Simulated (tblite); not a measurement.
# Geometry relaxation of C4H15BSSi2 (part 1 of 2)

System: C4H15BSSi2.
Method: GFN2-xTB geometry optimisation, gas phase (tblite 0.8.0).

It belongs to a series of runs on one base structure; here: H on Si replaced by BMe2.

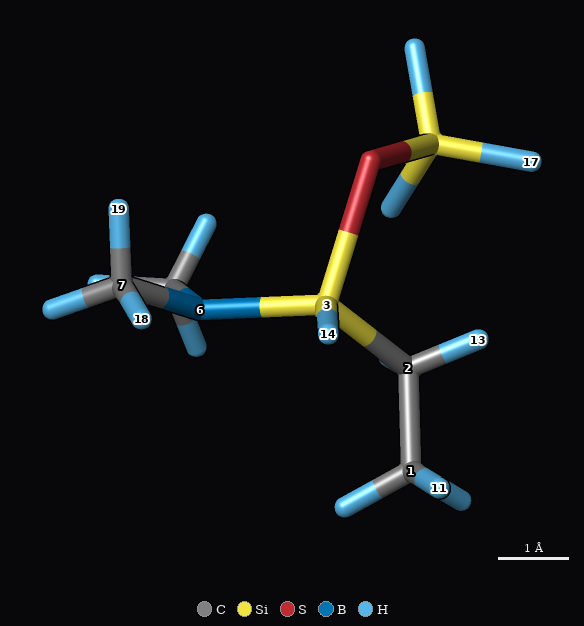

Fig. 1: The starting structure (stick view, seen at a tilt; atoms are numbered from 1 in the order of the input). Bond lengths as drawn: B–C 1.60 Å, B–Si 1.93 Å, C–C 1.50 Å, C–H 1.10 to 1.13 Å, C–Si 1.85 Å, H–Si 1.46 to 1.48 Å and S–Si 2.17 Å.

Summary:

```csv
quantity,value
outcome,converged
total energy,−657.9280 eV
hardware,"1 CPU thread, shared host"
wall time,1.3 s
peak memory,0.18 GiB
```

The input:
```
{"job": {"kind": "relax", "xc": "GFN2-xTB", "basis": "xTB"}, "charge": 0, "multiplicity": 1}
C     -1.684700    -2.315700    -0.161400
C     -1.545600    -0.819300    -0.170800
Si    -0.030500    -0.205200    -1.042200
S     -0.436800     1.881700    -1.493100
Si    -1.752900     2.570100     0.084800
B      1.563900    -0.269500     0.039000
C      2.965000    -0.199500    -0.732400
C      1.581700     0.303300     1.535400
H     -0.866800    -2.856000     0.357900
H     -2.618100    -2.547000     0.437000
H     -1.849500    -2.740600    -1.177700
H     -1.525600    -0.458900     0.891200
H     -2.430800    -0.386500    -0.679400
H      0.251300    -0.901100    -2.298300
H     -1.548600     1.823900     1.335100
H     -1.495700     3.996000     0.374000
H     -3.165900     2.397200    -0.283600
H      2.875900    -0.850100    -1.617700
H      3.157300     0.852400    -1.021900
H      3.787800    -0.524400    -0.030800
H      2.613300     0.321100     1.919600
H      1.144500     1.318200     1.546000
H      1.006100    -0.363100     2.199000
```

The first line tells a small driver script what to run in tblite; the rest is the geometry in Å.

Launched with:
```bash
OMP_NUM_THREADS=1 python <driver script> task.json out
```

Output:
```
step      E/eV     max force
  0    -657.28244    1.942
  1    -657.50130    1.325
  2    -657.64180    0.882
  3    -657.68868    0.622
  4    -657.72853    0.352
  5    -657.75111    0.329
  6    -657.77658    0.399
  7    -657.79708    0.433
  8    -657.81618    0.309
  9    -657.83040    0.325
 10    -657.84116    0.272
 11    -657.84862    0.211
 12    -657.85426    0.183
 13    -657.85914    0.138
 14    -657.86414    0.184
 15    -657.86915    0.190
 16    -657.87288    0.128
 17    -657.87514    0.126
 18    -657.87687    0.132
 19    -657.87865    0.127
 20    -657.88048    0.148
 21    -657.88204    0.107
 22    -657.88322    0.080
 23    -657.88427    0.074
 24    -657.88541    0.084
 25    -657.88658    0.086
 26    -657.88767    0.102
 27    -657.88870    0.108
 28    -657.88981    0.106
 29    -657.89104    0.100
 30    -657.89230    0.095
 31    -657.89348    0.094
 32    -657.89451    0.094
 33    -657.89540    0.083
 34    -657.89612    0.073
 35    -657.89671    0.056
 36    -657.89732    0.071
 37    -657.89809    0.079
 38    -657.89894    0.101
 39    -657.89970    0.090
 40    -657.90035    0.055
 41    -657.90100    0.090
 42    -657.90186    0.128
 43    -657.90293    0.125
 44    -657.90388    0.070
 45    -657.90452    0.052
 46    -657.90498    0.056
 47    -657.90539    0.073
 48    -657.90576    0.057
 49    -657.90606    0.034
 50    -657.90632    0.038
 51    -657.90665    0.060
 52    -657.90711    0.073
 53    -657.90768    0.063
 54    -657.90825    0.054
 55    -657.90875    0.056
 56    -657.90922    0.061
 57    -657.90973    0.060
 58    -657.91033    0.053
 59    -657.91101    0.059
 60    -657.91175    0.069
 61    -657.91248    0.068
 62    -657.91316    0.059
 63    -657.91378    0.058
 64    -657.91431    0.066
 65    -657.91473    0.060
 66    -657.91508    0.045
 67    -657.91550    0.051
 68    -657.91610    0.087
 69    -657.91687    0.115
 70    -657.91772    0.083
 71    -657.91842    0.046
 72    -657.91875    0.045
 73    -657.91938    0.090
 74    -657.91998    0.092
 75    -657.92055    0.054
 76    -657.92096    0.060
 77    -657.92138    0.059
 78    -657.92192    0.090
 79    -657.92250    0.086
 80    -657.92296    0.051
 81    -657.92328    0.037
 82    -657.92347    0.046
 83    -657.92367    0.047
 84    -657.92389    0.034
 85    -657.92407    0.026
 86    -657.92420    0.023
 87    -657.92432    0.024
 88    -657.92445    0.026
 89    -657.92460    0.031
 90    -657.92476    0.025
 91    -657.92494    0.035
 92    -657.92517    0.041
 93    -657.92551    0.047
 94    -657.92595    0.056
 95    -657.92634    0.042
 96    -657.92661    0.031
 97    -657.92678    0.030
 98    -657.92696    0.036
 99    -657.92720    0.041
100    -657.92744    0.034
101    -657.92762    0.028
102    -657.92774    0.022
103    -657.92785    0.023
104    -657.92794    0.019
105    -657.92800    0.011
106    -657.92802    0.008
```

Trajectory as extended XYZ (Å, eV, eV/Å), 21 of the 107 frames kept, from step=0 to step=106:
```
23
Properties=species:S:1:pos:R:3:forces:R:3 step=0 energy=-657.28244
C    -1.6847   -2.3157   -0.1614   -1.3080  -1.2460   0.6190
C    -1.5456   -0.8193   -0.1708   -0.9370   0.2850   0.5160
Si   -0.0305   -0.2052   -1.0422    0.8210  -0.2680  -0.1960
S    -0.4368    1.8817   -1.4931   -0.2200   0.4020   0.1760
Si   -1.7529    2.5701    0.0848   -0.1520   0.2400   0.2230
B     1.5639   -0.2695    0.0390    0.9710   1.6310   0.4080
C     2.9650   -0.1995   -0.7324   -0.2200  -0.6770   0.8950
C     1.5817    0.3033    1.5354    0.1930  -0.7680  -0.2110
H    -0.8668   -2.8560    0.3579   -0.3000   0.4970  -0.5490
H    -2.6181   -2.5470    0.4370    0.8340  -0.0560  -0.6360
H    -1.8495   -2.7406   -1.1777    0.3590   0.3450   0.7580
H    -1.5256   -0.4589    0.8912   -0.1960  -0.2280  -0.8780
H    -2.4308   -0.3865   -0.6794    0.2150  -0.2220   0.5190
H     0.2513   -0.9011   -2.2983   -0.3950   0.1340  -0.4120
H    -1.5486    1.8239    1.3351    0.1180   0.0800  -0.1960
H    -1.4957    3.9960    0.3740    0.0860  -0.3970  -0.2780
H    -3.1659    2.3972   -0.2836    0.2470  -0.0150  -0.1080
H     2.8759   -0.8501   -1.6177    0.7160   0.5000   0.2720
H     3.1573    0.8524   -1.0219   -0.0640  -0.7740   0.0260
H     3.7878   -0.5244   -0.0308   -0.5700   0.3040  -1.1250
H     2.6133    0.3211    1.9196   -0.4900   0.2990   0.0680
H     1.1445    1.3182    1.5460    0.2360  -0.6100   0.1910
H     1.0061   -0.3631    2.1990    0.0580   0.5440  -0.0820
23
Properties=species:S:1:pos:R:3:forces:R:3 step=5 energy=-657.75111
C    -1.7326   -2.3398   -0.1365   -0.1640  -0.2290   0.0290
C    -1.5691   -0.8384   -0.1743   -0.2250   0.1480   0.1260
Si    0.0011   -0.2279   -1.0380   -0.1780   0.1340  -0.1860
S    -0.4618    1.9111   -1.4648    0.0410  -0.1080  -0.0010
Si   -1.7629    2.5756    0.0947   -0.0260   0.0200   0.0340
B     1.5998   -0.1361    0.0422    0.0790  -0.1760   0.0240
C     2.9574   -0.2283   -0.7044    0.2720  -0.0230  -0.0230
C     1.6019    0.2761    1.5450    0.0210   0.0830   0.0900
H    -0.8754   -2.8226    0.3239    0.0370   0.0080   0.0840
H    -2.6301   -2.5975    0.4310    0.1210  -0.1150  -0.0940
H    -1.8279   -2.7310   -1.1434   -0.0630  -0.0880  -0.0700
H    -1.5534   -0.4670    0.8531   -0.0290  -0.0100   0.0030
H    -2.4488   -0.3947   -0.6417   -0.0630  -0.0300  -0.0230
H     0.1953   -0.8785   -2.3496   -0.2640   0.1910  -0.0420
H    -1.5291    1.8278    1.3228    0.0870  -0.0240   0.0490
H    -1.4769    3.9773    0.3416    0.0930   0.0530  -0.1110
H    -3.1499    2.3934   -0.3023   -0.0600  -0.0310  -0.0880
H     2.9464   -0.8224   -1.6079    0.0440  -0.1520  -0.1410
H     3.1554    0.7901   -1.0234    0.1380   0.2550  -0.1230
H     3.8021   -0.5239   -0.0935    0.1590  -0.0690   0.0500
H     2.6005    0.3501    1.9577    0.0820  -0.0140   0.2360
H     1.1612    1.2677    1.5727   -0.0860   0.2530   0.1800
H     0.9921   -0.3340    2.2051   -0.0170  -0.0770   0.0000
23
Properties=species:S:1:pos:R:3:forces:R:3 step=11 energy=-657.84862
C    -1.7510   -2.3644   -0.1397    0.0370   0.0540  -0.0080
C    -1.6172   -0.8493   -0.1679    0.1220   0.0540  -0.0480
Si   -0.0237   -0.2182   -1.0313    0.0340  -0.0590   0.1180
S    -0.4662    1.9097   -1.4539    0.0100  -0.0100   0.0460
Si   -1.7723    2.5803    0.1031    0.0790  -0.0260  -0.0970
B     1.6397   -0.1314    0.0438   -0.1550   0.0930  -0.0510
C     3.0122   -0.2258   -0.7188   -0.0640   0.0000   0.0410
C     1.6132    0.3055    1.5662    0.0040  -0.0260  -0.0370
H    -0.8792   -2.8083    0.3318    0.0600  -0.0660  -0.0030
H    -2.6303   -2.6725    0.4189   -0.0840   0.0040   0.0520
H    -1.8389   -2.7604   -1.1464    0.0460  -0.0200  -0.0550
H    -1.5884   -0.4749    0.8582   -0.1110  -0.0820   0.0140
H    -2.5004   -0.4079   -0.6352    0.0260  -0.0720   0.0090
H     0.0633   -0.7927   -2.3930   -0.1130   0.1240   0.1280
H    -1.4937    1.8315    1.3273   -0.0240   0.0720  -0.0250
H    -1.4377    3.9829    0.2834   -0.0150   0.0170  -0.0250
H    -3.1510    2.3825   -0.3342    0.0420   0.0070   0.0540
H     2.9994   -0.8390   -1.6171   -0.0380   0.0010   0.0060
H     3.2116    0.7962   -1.0528    0.0820  -0.0350  -0.0030
H     3.8606   -0.5343   -0.1142    0.0430   0.0550   0.0540
H     2.5898    0.3586    2.0427    0.0460   0.0110  -0.0500
H     1.1614    1.2974    1.6491    0.0290  -0.0330  -0.0470
H     0.9941   -0.3384    2.1904   -0.0540  -0.0620  -0.0740
23
Properties=species:S:1:pos:R:3:forces:R:3 step=16 energy=-657.87288
C    -1.7460   -2.3749   -0.1425    0.0240  -0.0390   0.0050
C    -1.6194   -0.8580   -0.1612   -0.0600  -0.0850   0.0710
Si   -0.0278   -0.2169   -0.9976   -0.0470   0.0550   0.0100
S    -0.4507    1.9017   -1.4482    0.0520   0.0760  -0.0250
Si   -1.7562    2.5848    0.0858   -0.0220   0.0570   0.0410
B     1.6393   -0.1128    0.0389    0.1240   0.0280   0.0130
C     3.0181   -0.2207   -0.7141    0.0340   0.0400  -0.0270
C     1.6147    0.3069    1.5620    0.0050  -0.0070  -0.0060
H    -0.8734   -2.8224    0.3298   -0.0120  -0.0270  -0.0120
H    -2.6310   -2.6801    0.4154    0.0240  -0.0140  -0.0290
H    -1.8272   -2.7702   -1.1526    0.0290   0.0190   0.0220
H    -1.6323   -0.5012    0.8694   -0.0310   0.0010   0.0640
H    -2.5033   -0.4329   -0.6393    0.0200  -0.0060  -0.0450
H    -0.0135   -0.7305   -2.3705   -0.0040  -0.0720  -0.0870
H    -1.4905    1.8575    1.3225    0.0170   0.0230   0.0220
H    -1.4321    3.9896    0.2555    0.0000   0.0480  -0.0290
H    -3.1389    2.3807   -0.3256   -0.0040  -0.0060  -0.0020
H     2.9978   -0.8431   -1.6075    0.0070  -0.0070   0.0560
H     3.2537    0.7882   -1.0627   -0.0400   0.0190  -0.0230
H     3.8701   -0.5180   -0.1036   -0.0880  -0.0440   0.0350
H     2.5911    0.3568    2.0421   -0.0180  -0.0500  -0.0400
H     1.1680    1.2992    1.6579   -0.0260  -0.0400  -0.0160
H     0.9849   -0.3568    2.1563    0.0150   0.0280   0.0000
23
Properties=species:S:1:pos:R:3:forces:R:3 step=21 energy=-657.88204
C    -1.7391   -2.3860   -0.1404   -0.0040  -0.0040   0.0040
C    -1.6238   -0.8681   -0.1445    0.0240   0.0280  -0.0190
Si   -0.0368   -0.2076   -0.9891   -0.0100   0.0180  -0.0750
S    -0.4343    1.9232   -1.4447   -0.0060  -0.0180   0.0530
Si   -1.7513    2.6012    0.0854    0.0030   0.0310   0.0110
B     1.6456   -0.0986    0.0315   -0.0990  -0.0280  -0.0290
C     3.0236   -0.2100   -0.7149   -0.0330  -0.0260   0.0100
C     1.6165    0.3031    1.5553   -0.0170  -0.0100   0.0030
H    -0.8691   -2.8401    0.3292   -0.0050   0.0000   0.0200
H    -2.6288   -2.6934    0.4083    0.0320  -0.0550  -0.0260
H    -1.8128   -2.7698   -1.1547    0.0150   0.0070  -0.0020
H    -1.6619   -0.5149    0.8891   -0.0030  -0.0040  -0.0430
H    -2.4973   -0.4491   -0.6491   -0.0060  -0.0220   0.0430
H    -0.0426   -0.7256   -2.3708    0.0010  -0.0130   0.0690
H    -1.4844    1.8777    1.3263    0.0210   0.0450  -0.0050
H    -1.4318    4.0098    0.2371   -0.0180   0.0300  -0.0120
H    -3.1339    2.3791   -0.3217    0.0190   0.0060  -0.0030
H     2.9997   -0.8489   -1.5938    0.0290  -0.0060  -0.0340
H     3.2625    0.7934   -1.0748    0.0300  -0.0210  -0.0010
H     3.8552   -0.5223   -0.0860    0.0060   0.0400   0.0000
H     2.5926    0.3431    2.0332    0.0050   0.0050   0.0130
H     1.1636    1.2908    1.6546    0.0140   0.0260   0.0110
H     0.9837   -0.3600    2.1445    0.0000  -0.0290   0.0130
23
Properties=species:S:1:pos:R:3:forces:R:3 step=26 energy=-657.88767
C    -1.7302   -2.3953   -0.1408    0.0170  -0.0050  -0.0160
C    -1.6259   -0.8755   -0.1391   -0.0370  -0.0060  -0.0100
Si   -0.0506   -0.1964   -0.9926    0.0090  -0.0650   0.0780
S    -0.4235    1.9372   -1.4272   -0.0060   0.0140  -0.0160
Si   -1.7482    2.6256    0.0903    0.0130   0.0040  -0.0130
B     1.6332   -0.0962    0.0219    0.0360   0.0010   0.0160
C     3.0187   -0.2097   -0.7164    0.0100  -0.0050  -0.0060
C     1.6117    0.2987    1.5511   -0.0020  -0.0060  -0.0040
H    -0.8655   -2.8507    0.3356    0.0480   0.0240  -0.0020
H    -2.6191   -2.7237    0.3948   -0.0250   0.0130   0.0050
H    -1.7949   -2.7690   -1.1584    0.0430  -0.0240  -0.0330
H    -1.6809   -0.5235    0.8924    0.0540   0.0140   0.0120
H    -2.5021   -0.4670   -0.6441   -0.0610   0.0010  -0.0080
H    -0.0684   -0.7287   -2.3625   -0.0010  -0.0080  -0.0400
H    -1.4698    1.9102    1.3309    0.0140   0.0390   0.0360
H    -1.4374    4.0381    0.2169   -0.0230   0.0310   0.0000
H    -3.1243    2.3801   -0.3216   -0.0060   0.0130   0.0030
H     3.0131   -0.8548   -1.5922   -0.0150  -0.0110   0.0030
H     3.2768    0.7865   -1.0833   -0.0420   0.0050   0.0070
H     3.8435   -0.5123   -0.0739   -0.0010  -0.0100   0.0140
H     2.5893    0.3335    2.0287   -0.0030  -0.0040  -0.0300
H     1.1661    1.2898    1.6598   -0.0040  -0.0230   0.0080
H     0.9836   -0.3702    2.1396   -0.0180   0.0060  -0.0040
23
Properties=species:S:1:pos:R:3:forces:R:3 step=32 energy=-657.89451
C    -1.7146   -2.4078   -0.1474    0.0190   0.0210  -0.0050
C    -1.6426   -0.8842   -0.1383    0.0200  -0.0270   0.0000
Si   -0.0648   -0.2069   -0.9862   -0.0350   0.0830  -0.0260
S    -0.4121    1.9454   -1.4098    0.0090  -0.0540  -0.0040
Si   -1.7386    2.6608    0.0934   -0.0040  -0.0020   0.0060
B     1.6237   -0.1012    0.0152    0.0230  -0.0230   0.0240
C     3.0136   -0.2142   -0.7163   -0.0120   0.0030   0.0080
C     1.6050    0.2885    1.5452    0.0020   0.0040   0.0090
H    -0.8434   -2.8436    0.3393   -0.0220   0.0330   0.0030
H    -2.6075   -2.7552    0.3720    0.0370  -0.0040  -0.0240
H    -1.7475   -2.7784   -1.1698    0.0030   0.0030   0.0350
H    -1.6775   -0.5308    0.8945   -0.0360  -0.0290  -0.0060
H    -2.5338   -0.4905   -0.6326    0.0360   0.0050   0.0260
H    -0.0929   -0.7354   -2.3575    0.0060   0.0060  -0.0530
H    -1.4452    1.9791    1.3523   -0.0040   0.0420  -0.0020
H    -1.4613    4.0850    0.1930   -0.0020  -0.0260  -0.0200
H    -3.1121    2.3907   -0.3165    0.0100   0.0050   0.0240
H     3.0207   -0.8675   -1.5869   -0.0130   0.0040   0.0370
H     3.2681    0.7810   -1.0893   -0.0330  -0.0120   0.0120
H     3.8300   -0.5053   -0.0565    0.0030  -0.0080  -0.0410
H     2.5879    0.3185    2.0117   -0.0140  -0.0170   0.0170
H     1.1647    1.2798    1.6676   -0.0100  -0.0060  -0.0190
H     0.9755   -0.3805    2.1328    0.0160  -0.0020  -0.0010
23
Properties=species:S:1:pos:R:3:forces:R:3 step=37 energy=-657.89809
C    -1.6988   -2.4118   -0.1525   -0.0020  -0.0200   0.0100
C    -1.6459   -0.8901   -0.1370   -0.0010   0.0280   0.0070
Si   -0.0764   -0.2004   -0.9901    0.0400  -0.0600  -0.0330
S    -0.4059    1.9457   -1.4023   -0.0220   0.0600  -0.0210
Si   -1.7317    2.6802    0.0941   -0.0060   0.0000   0.0040
B     1.6164   -0.1102    0.0156   -0.0400  -0.0020  -0.0160
C     3.0062   -0.2183   -0.7122   -0.0040  -0.0270  -0.0020
C     1.6010    0.2807    1.5436   -0.0130  -0.0220   0.0120
H    -0.8288   -2.8317    0.3464    0.0210  -0.0130   0.0140
H    -2.5920   -2.7758    0.3530    0.0070   0.0020   0.0100
H    -1.7145   -2.7846   -1.1731    0.0200   0.0070  -0.0170
H    -1.6870   -0.5457    0.8983    0.0070   0.0010   0.0120
H    -2.5435   -0.5024   -0.6215    0.0070   0.0150  -0.0290
H    -0.1064   -0.7326   -2.3668    0.0050   0.0530   0.0500
H    -1.4304    2.0361    1.3688    0.0070  -0.0010   0.0120
H    -1.4751    4.1083    0.1688    0.0260   0.0030  -0.0350
H    -3.1040    2.3977   -0.3045   -0.0200  -0.0200   0.0110
H     3.0180   -0.8775   -1.5759   -0.0210  -0.0160  -0.0430
H     3.2502    0.7769   -1.0900   -0.0150   0.0000  -0.0020
H     3.8258   -0.5040   -0.0559    0.0200   0.0120   0.0050
H     2.5842    0.3042    2.0080    0.0010   0.0150   0.0240
H     1.1604    1.2714    1.6653    0.0020   0.0020   0.0010
H     0.9735   -0.3894    2.1301   -0.0210  -0.0150   0.0280
23
Properties=species:S:1:pos:R:3:forces:R:3 step=42 energy=-657.90186
C    -1.6802   -2.4166   -0.1554    0.0170   0.0240  -0.0030
C    -1.6471   -0.8923   -0.1353    0.0180  -0.0140  -0.0120
Si   -0.0801   -0.1984   -0.9942   -0.0280   0.0870   0.0890
S    -0.4094    1.9574   -1.4038   -0.0130  -0.0440   0.0310
Si   -1.7289    2.6966    0.0958   -0.0020   0.0100  -0.0100
B     1.6074   -0.1225    0.0184    0.0380  -0.0130   0.0330
C     2.9970   -0.2318   -0.7115   -0.0120   0.0160  -0.0140
C     1.5922    0.2664    1.5490    0.0010   0.0010   0.0000
H    -0.8100   -2.8221    0.3569    0.0000  -0.0130  -0.0130
H    -2.5732   -2.7946    0.3390   -0.0100   0.0000   0.0060
H    -1.6755   -2.7874   -1.1774    0.0140   0.0060   0.0100
H    -1.6944   -0.5593    0.9039    0.0260   0.0420  -0.0220
H    -2.5454   -0.5068   -0.6214    0.0120  -0.0240  -0.0100
H    -0.1191   -0.7060   -2.3727    0.0080  -0.0110  -0.0420
H    -1.4135    2.0906    1.3873    0.0090  -0.0100  -0.0230
H    -1.4750    4.1269    0.1271    0.0040   0.0070  -0.0190
H    -3.1036    2.3948   -0.2851    0.0070  -0.0160   0.0230
H     3.0062   -0.8907   -1.5773    0.0050   0.0110   0.0170
H     3.2234    0.7678   -1.0909   -0.0120  -0.0120  -0.0280
H     3.8294   -0.4995   -0.0619   -0.0340  -0.0220  -0.0160
H     2.5749    0.2955    2.0168   -0.0180  -0.0190  -0.0080
H     1.1560    1.2607    1.6641   -0.0220  -0.0270   0.0100
H     0.9642   -0.4019    2.1387   -0.0080   0.0210   0.0000
23
Properties=species:S:1:pos:R:3:forces:R:3 step=48 energy=-657.90576
C    -1.6517   -2.4202   -0.1573   -0.0020   0.0080   0.0080
C    -1.6428   -0.8960   -0.1348   -0.0050   0.0000   0.0000
Si   -0.0873   -0.1815   -0.9868    0.0030  -0.0300  -0.0480
S    -0.4165    1.9652   -1.3949    0.0200   0.0060  -0.0260
Si   -1.7267    2.7255    0.0980   -0.0070   0.0060   0.0080
B     1.5970   -0.1397    0.0272    0.0020   0.0230  -0.0150
C     2.9791   -0.2433   -0.7134    0.0110  -0.0030  -0.0040
C     1.5801    0.2467    1.5562   -0.0040  -0.0020   0.0080
H    -0.7841   -2.8168    0.3670   -0.0110   0.0070  -0.0070
H    -2.5489   -2.8134    0.3197    0.0240   0.0080  -0.0080
H    -1.6218   -2.7862   -1.1811   -0.0030   0.0060   0.0230
H    -1.6925   -0.5564    0.9021   -0.0110   0.0080  -0.0090
H    -2.5446   -0.5252   -0.6249   -0.0050  -0.0190  -0.0010
H    -0.1235   -0.6798   -2.3737    0.0120   0.0080   0.0240
H    -1.3879    2.1562    1.3993    0.0180  -0.0080   0.0000
H    -1.4797    4.1567    0.0717   -0.0190   0.0080   0.0010
H    -3.1002    2.3861   -0.2503   -0.0150  -0.0030   0.0130
H     2.9913   -0.9062   -1.5754   -0.0270  -0.0120   0.0000
H     3.1865    0.7557   -1.1048    0.0140  -0.0040  -0.0070
H     3.8181   -0.5019   -0.0705    0.0090   0.0050   0.0000
H     2.5624    0.2749    2.0229   -0.0060  -0.0030   0.0230
H     1.1409    1.2402    1.6641    0.0080   0.0060   0.0190
H     0.9481   -0.4134    2.1498   -0.0040  -0.0180  -0.0050
```

Hardware: one thread of Arm Neoverse V1. The machine was shared with other jobs.
